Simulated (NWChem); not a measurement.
SOF2: single-point calculation

System: SOF2.
Method: SVWN5/6-31G*, RKS (NWChem 7.3.0).

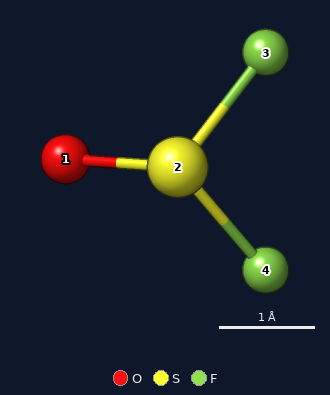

The structure as given in the input (ball-and-stick view, seen on its broad side; atoms are numbered from 1 in the order of the input).

**Key numbers**

| quantity | value |
| --- | --- |
| outcome | converged |
| total energy | −669.889429 hartree |
| hardware | 1 thread of AMD EPYC (Zen 5), 16 GiB of memory available, shared host |
| wall time | 3.3 s |
| peak memory | 0.11 GiB |

**Input**
```
START f2os
TITLE "F2OS"
memory 2200 mb
charge 0

GEOMETRY units atomic noautosym nocenter noautoz
 O    0.65375075   9.57044237   8.82093919
 S   -1.51208326   8.03471864   8.44582856
 F   -2.62802322   7.45878681  11.17107819
 F   -0.51213468   5.22819189   8.08840576
END

BASIS spherical bse
 * library 6-31G*
END

DFT
 xc slater vwn_5
 grid fine
 convergence energy 1e-08
 maxiter 100
 mulliken
 print low
END

TASK dft energy
```

Launched with:
```bash
nwchem f2os.nw > f2os.out
```

**Output**
```
Northwest Computational Chemistry Package (NWChem) 7.3.0
             --------------------------------------------------------

           Job information
           ---------------

    nwchem branch   = 7.3.0
    use scalapack   = T
    input           = f2os.nw
    prefix          = f2os.
    data base       = ./f2os.db
    status          = startup
    nproc           =        1

           Memory information
           ------------------

    heap     =     72089596 doubles =      550.0 Mbytes
    stack    =     72089601 doubles =      550.0 Mbytes
    global   =    144179200 doubles =     1100.0 Mbytes (distinct from heap & stack)
    total    =    288358397 doubles =     2200.0 Mbytes
    verify   = yes
    hardfail = no

           Directory information
           ---------------------

  0 permanent = .
  0 scratch   = .

                                NWChem Input Module
                                -------------------

                                       F2OS
                                       ----

                             Geometry "geometry" -> ""
                             -------------------------

 Output coordinates in a.u. (scale by  1.000000000 to convert to a.u.)

  No.       Tag          Charge          X              Y              Z
 ---- ---------------- ---------- -------------- -------------- --------------
    1 O                    8.0000     0.65375075     9.57044237     8.82093919
    2 S                   16.0000    -1.51208326     8.03471864     8.44582856
    3 F                    9.0000    -2.62802322     7.45878681    11.17107819
    4 F                    9.0000    -0.51213468     5.22819189     8.08840576

      Atomic Mass
      -----------

      O                 15.994910
      S                 31.972070
      F                 18.998400

 Effective nuclear repulsion energy (a.u.)     193.9293531443

            Nuclear Dipole moment (a.u.)
            ----------------------------
        X                 Y               Z
 ---------------- ---------------- ----------------
   -47.2247472600   319.3018455000   379.0361260300

            XYZ format geometry
            -------------------
     4
 geometry
 O                     0.34595002     5.06446037     4.66784033
 S                    -0.80016006     4.25179031     4.46934032
 F                    -1.39069010     3.94702028     5.91148042
 F                    -0.27101002     2.76664020     4.28020031

 ==============================================================================
                                internuclear distances
 ------------------------------------------------------------------------------
       center one      |      center two      | atomic units |       a.u.
 ------------------------------------------------------------------------------
    2 S                |   1 O                |     2.68142  |     2.68142
    3 F                |   2 S                |     3.00067  |     3.00067
    4 F                |   2 S                |     3.00071  |     3.00071
 ------------------------------------------------------------------------------
                         number of included internuclear distances:          3
 ==============================================================================

 ==============================================================================
                                 internuclear angles
 ------------------------------------------------------------------------------
        center 1       |       center 2       |       center 3       |  degrees
 ------------------------------------------------------------------------------
    1 O                |   2 S                |   3 F                |   106.46
    1 O                |   2 S                |   4 F                |   106.45
    3 F                |   2 S                |   4 F                |    93.01
 ------------------------------------------------------------------------------
                            number of included internuclear angles:          3
 ==============================================================================

 Summary of "ao basis" -> "" (spherical)
 ------------------------------------------------------------------------------
       Tag                 Description            Shells   Functions and Types
 ---------------- ------------------------------  ------  ---------------------
 *                           6-31G*                   on all atoms

                                 NWChem DFT Module
                                 -----------------

                                       F2OS

                      Basis "ao basis" -> "ao basis" (spherical)
                      -----
  [basis functions not shown]

 Summary of "ao basis" -> "ao basis" (spherical)
 ------------------------------------------------------------------------------
       Tag                 Description            Shells   Functions and Types
 ---------------- ------------------------------  ------  ---------------------
 O                           6-31G*                  6       14   3s2p1d
 S                           6-31G*                  8       18   4s3p1d
 F                           6-31G*                  6       14   3s2p1d

  Caching 1-el integrals
   Time after variat. SCF:      0.1

     ---------------------------------------------
      Total Density - Mulliken Population Analysis
     ---------------------------------------------

    Atom       Charge   Shell Charges
 -----------   ------   -------------------------------------------------------
    1 O    8     8.89   2.00  0.96  3.09  0.91  1.91  0.02
    2 S   16    14.08   2.00  2.00  5.97  1.22  1.81  0.46  0.39  0.24
    3 F    9     9.52   2.00  0.95  3.39  1.00  2.17  0.01
    4 F    9     9.52   2.00  0.95  3.39  1.00  2.17  0.01
   Time prior to 1st pass:      0.1

           Memory utilization after 1st SCF pass:
           Heap Space remaining (MW):       37.39            37389188
          Stack Space remaining (MW):       72.09            72089148

   convergence    iter        energy       DeltaE   RMS-Dens  Diis-err    time
 ---------------- ----- ----------------- --------- --------- ---------  ------
 d= 0,ls=0.0,diis     1   -669.6880953008 -8.64D+02  4.67D-02  2.05D+00     0.4
 d= 0,ls=0.0,diis     2   -668.7695873674  9.19D-01  3.70D-02  1.10D+01     0.6
 d= 0,ls=0.0,diis     3   -669.7992593044 -1.03D+00  1.24D-02  9.10D-01     0.9
 d= 0,ls=0.0,diis     4   -669.8681940754 -6.89D-02  4.47D-03  2.41D-01     1.1
 d= 0,ls=0.0,diis     5   -669.8886439389 -2.04D-02  9.93D-04  8.99D-03     1.3
  Resetting Diis
 d= 0,ls=0.0,diis     6   -669.8894140025 -7.70D-04  1.78D-04  1.32D-04     1.6
 d= 0,ls=0.0,diis     7   -669.8894290541 -1.51D-05  3.65D-05  1.47D-06     1.8
 d= 0,ls=0.0,diis     8   -669.8894287277  3.26D-07  2.68D-05  5.16D-06     2.0
 d= 0,ls=0.0,diis     9   -669.8894291350 -4.07D-07  1.10D-05  8.26D-07     2.3
 d= 0,ls=0.0,diis    10   -669.8894292210 -8.60D-08  1.06D-06  1.06D-08     2.5
 d= 0,ls=0.0,diis    11   -669.8894292220 -9.48D-10  3.01D-07  9.39D-10     2.7

         Total DFT energy =     -669.889429221964
      One electron energy =    -1316.173261422069
           Coulomb energy =      504.449622253479
    Exchange-Corr. energy =      -52.095143197671
 Nuclear repulsion energy =      193.929353144297

 Numeric. integr. density =       42.000000061149

     Total iterative time =      2.6s

     ---------------------------------------------
      Total Density - Mulliken Population Analysis
     ---------------------------------------------

    Atom       Charge   Shell Charges
 -----------   ------   -------------------------------------------------------
    1 O    8     8.38   2.00  0.93  2.85  0.94  1.64  0.03
    2 S   16    15.05   2.00  1.99  5.96  1.43  2.47  0.37  0.41  0.42
    3 F    9     9.28   2.00  0.93  3.28  1.03  2.03  0.02
    4 F    9     9.28   2.00  0.93  3.28  1.03  2.03  0.02

     -------------------------------------------
      Total Density - Lowdin Population Analysis
     -------------------------------------------

    Atom       Charge   Shell Charges
 -----------   ------   -------------------------------------------------------
    1 O    8     8.45   1.99  0.91  2.74  0.77  1.97  0.07
    2 S   16    15.03   2.00  1.99  5.87  0.99  2.14  0.57  0.92  0.54
    3 F    9     9.26   1.99  0.95  3.17  0.89  2.22  0.04
    4 F    9     9.26   1.99  0.95  3.17  0.89  2.22  0.04

 Task  times  cpu:        2.7s     wall:        2.7s
 Total times  cpu:        2.7s     wall:        2.7s
```

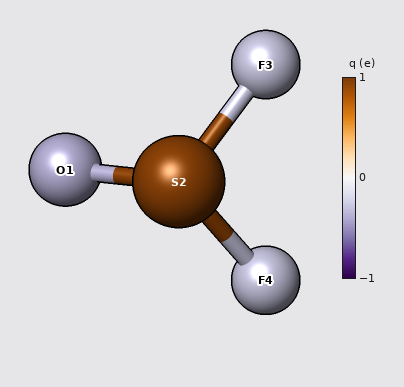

Mulliken charges, as the colour of each atom (ball-and-stick view, seen at an oblique angle; atoms are numbered from 1 in the order of the input). By element: O −0.38, S +0.95 and F −0.28 e.
